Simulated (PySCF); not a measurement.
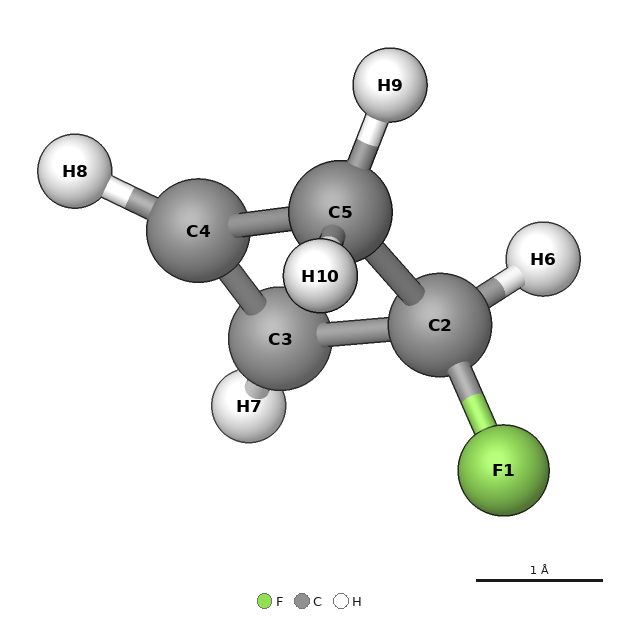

The view is orthographic, and the bar gives the scale. The geometry was computed by an optimisation with PBE0-D3(BJ)/def2-SVP. No frequency run is at hand to confirm it as a minimum.

Write Cartesian coordinates in Å in the frame of the picture: x to the right, y up, z towards the viewer, origin at the mean of the atomic positions.

```xyz
10
C4H5F
F    1.35  -1.54   0.37
C    0.84  -0.38  -0.15
C   -0.43  -0.49  -0.95
C   -1.08   0.37  -0.16
C    0.05   0.52   0.83
H    1.67   0.15  -0.67
H   -0.68  -1.02  -1.87
H   -2.06   0.85  -0.21
H    0.45   1.53   1.02
H   -0.11   0.01   1.80
```

Timing: the PBE0-D3(BJ)/def2-SVP geometry optimisation behind this (10 atoms in its input) needed 16 s of wall time on one thread (processor not recorded).
